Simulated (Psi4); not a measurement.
# C2H6AlCl (dimethylaluminum chloride): B3LYP/6-311++G(2d,2p) (density fitting, sweep point 8)

Aim: the vertical singlet–triplet gap of C2H6AlCl (dimethylaluminum chloride) at B3LYP/6-311++G(2d,2p) (density fitting, sweep point 8), from 2 runs. 

Program for the calculation: Psi4 1.11.

## 1. The molecule

The species is C2H6AlCl (10 atoms), meant as a singlet with charge 0. As SMILES, `[CH3][Al]([CH3])[Cl]`. The shape is that of a PBE0-D4/def2-TZVP optimisation.

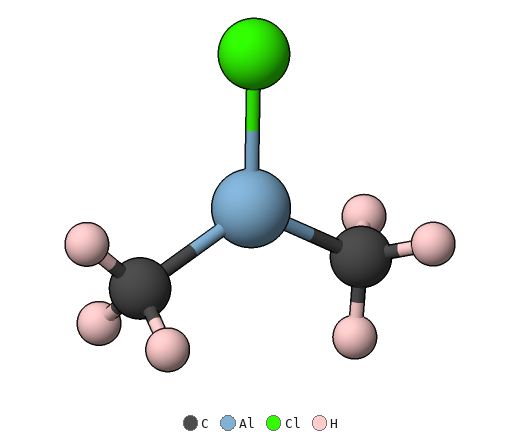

The structure, seen from a chosen angle (carbon dark grey, aluminium light blue, chlorine green, hydrogen pink).

## 2. A single-point energy at B3LYP/6-311++G(2d,2p) (density fitting, sweep point 8)

input.in

```
memory 1600 MB

molecule {
  0 1
  C     -0.517700     1.358200    -0.989200
  Al    -0.252300    -0.446600    -0.322400
  C      0.742200    -0.932200     1.273500
  Cl    -1.112300    -2.038200    -1.415400
  H     -1.121400     1.383800    -1.898300
  H     -1.010200     1.981400    -0.235400
  H      0.443800     1.835600    -1.206000
  H      0.102400    -1.471200     1.979300
  H      1.158700    -0.063300     1.788800
  H      1.566900    -1.607500     1.025200
  units angstrom
  symmetry c1
}

set globals {
  basis 6-311++G(2d,2p)
  puream true
  scf_type df
  dft_radial_points 99
  dft_spherical_points 590
}

energy("b3lyp")
print_variables()
```

Run with:

```console
$ psi4 -n 1 input.in input.out
```

input.out:

```text
[...]
  Running in c1 symmetry.
[...]
  Nuclear repulsion =  189.762243294910661
[...]
  Multiplicity = 1
[...]
  Nalpha       = 24
  Nbeta        = 24
[...]
    Number of basis functions: 184
[...]
   @DF-RKS iter   1:  -781.91409376227466   -1.66381e-01   6.66365e-03 DIIS/ADIIS
[...]
   @DF-RKS iter   8:  -782.63394621089594   -2.81649e-07   5.56182e-07 DIIS
[...]
    Orbital Energies [Eh]
    ---------------------
    Doubly Occupied:
       1A   -101.524082     2A    -56.025004     3A    -10.148346
       4A    -10.147817     5A     -9.439517     6A     -7.199866
       7A     -7.196873     8A     -7.195826     9A     -4.135577
      10A     -2.693354    11A     -2.687776    12A     -2.683803
      13A     -0.800421    14A     -0.691965    15A     -0.683540
      16A     -0.416193    17A     -0.407292    18A     -0.406946
      19A     -0.401610    20A     -0.400375    21A     -0.331050
      22A     -0.326174    23A     -0.324857    24A     -0.283674
[...]
  @DF-RKS Final Energy:  -782.63394621089594
   => Energetics <=
    Nuclear Repulsion Energy =            189.7622432949106610
    One-Electron Energy =               -1457.1119229088226348
    Two-Electron Energy =                 533.1920690039066812
    DFT Exchange-Correlation Energy =     -48.4763356008906214
    Empirical Dispersion Energy =           0.0000000000000000
    VV10 Nonlocal Energy =                  0.0000000000000000
    Total Energy =                       -782.6339462108959424
[...]
 Multipole Moments:
 ------------------------------------------------------------------------------------
     Multipole            Electronic (a.u.)      Nuclear  (a.u.)        Total (a.u.)
 ------------------------------------------------------------------------------------
 L = 1.  Multiply by 2.5417464519 to convert [e a0] to [Debye]
 Dipole X            :         -3.7042724            4.0419775            0.3377051
 Dipole Y            :         -6.7167955            7.3400190            0.6232236
 Dipole Z            :         -4.7198032            5.1492524            0.4294491
 Magnitude           :                                                    0.8287816
[...]
```

It took 41 s on 1 thread of Intel Xeon Platinum 8259CL at 2.50GHz (Skylake/Cascade Lake), shared host; peak memory 1.2 GiB.

## 3. The triplet

c2h6alcl.in

```
memory 1.6 GB

molecule {
  0 3
  C     -0.517700     1.358200    -0.989200
  Al    -0.252300    -0.446600    -0.322400
  C      0.742200    -0.932200     1.273500
  Cl    -1.112300    -2.038200    -1.415400
  H     -1.121400     1.383800    -1.898300
  H     -1.010200     1.981400    -0.235400
  H      0.443800     1.835600    -1.206000
  H      0.102400    -1.471200     1.979300
  H      1.158700    -0.063300     1.788800
  H      1.566900    -1.607500     1.025200
  symmetry c1
}

set globals {
  basis 6-311++G(2d,2p)
  reference uks
  puream true
  scf_type df
  dft_radial_points 99
  dft_spherical_points 590
  maxiter 100
}

energy('b3lyp')
```

Run with:

```console
$ psi4 -n 1 c2h6alcl.in c2h6alcl.out
```

c2h6alcl.out:

```text
[...]
  Running in c1 symmetry.
[...]
  Nuclear repulsion =  189.762243294910661
[...]
  Multiplicity = 3
[...]
  Nalpha       = 25
  Nbeta        = 23
[...]
    Number of basis functions: 184
[...]
   @DF-UKS iter   1:  -781.43906479596274    3.08648e-01   7.20346e-03 DIIS/ADIIS
[...]
   @DF-UKS iter  13:  -782.43515768480108   -4.68578e-08   6.34185e-07 DIIS
[...]
   @S^2 Observed:                2.004792466E+00
[...]
    Orbital Energies [Eh]
    ---------------------
    Alpha Occupied:
       1A   -101.535167     2A    -56.010358     3A    -10.204049
       4A    -10.203614     5A     -9.449562     6A     -7.209940
       7A     -7.208893     8A     -7.205319     9A     -4.123596
      10A     -2.678217    11A     -2.677429    12A     -2.676268
      13A     -0.808662    14A     -0.733054    15A     -0.724983
      16A     -0.443921    17A     -0.437664    18A     -0.436376
      19A     -0.434499    20A     -0.431692    21A     -0.357818
      22A     -0.356152    23A     -0.327748    24A     -0.324846
      25A     -0.091269
    Alpha Virtual:
[...]
  @DF-UKS Final Energy:  -782.43515768480108
   => Energetics <=
    Nuclear Repulsion Energy =            189.7622432949106610
    One-Electron Energy =               -1456.3311111726284253
    Two-Electron Energy =                 532.5416429940790977
    DFT Exchange-Correlation Energy =     -48.4079328011623744
    Empirical Dispersion Energy =           0.0000000000000000
    VV10 Nonlocal Energy =                  0.0000000000000000
    Total Energy =                       -782.4351576848010836
  UHF NO Occupations:
  HONO-2 :   23  A 1.9988536
  HONO-1 :   24  A 1.0000000
[...]
 Multipole Moments:
 ------------------------------------------------------------------------------------
     Multipole            Electronic (a.u.)      Nuclear  (a.u.)        Total (a.u.)
 ------------------------------------------------------------------------------------
 L = 1.  Multiply by 2.5417464519 to convert [e a0] to [Debye]
 Dipole X            :         -3.5567510            4.0419775            0.4852265
 Dipole Y            :         -6.4687626            7.3400190            0.8712565
 Dipole Z            :         -4.5404621            5.1492524            0.6087903
 Magnitude           :                                                    1.1683999
[...]
```

It took 94 s on 1 thread of Intel Xeon Platinum 8259CL at 2.50GHz (Skylake/Cascade Lake), shared host; peak memory 1.2 GiB.

## 4. Results

Level: B3LYP/6-311++G(2d,2p) (density fitting, sweep point 8).

```
                                        quantity          value
                           singlet: total energy  -782.63395 Eh
                          singlet: dipole moment         2.11 D
                            singlet: HOMO energy       -7.72 eV
                            singlet: LUMO energy       -0.93 eV
                          singlet: HOMO–LUMO gap        6.79 eV
                           triplet: total energy  -782.43516 Eh
                          triplet: dipole moment         2.97 D
     triplet: HOMO energy (highest over α and β)       -2.48 eV
                                   triplet: ⟨S²⟩          2.005
vertical energy of the triplet above the singlet       5.409 eV
```

What this shows: At this shape the triplet lies 5.41 eV (125 kcal/mol) above the singlet.
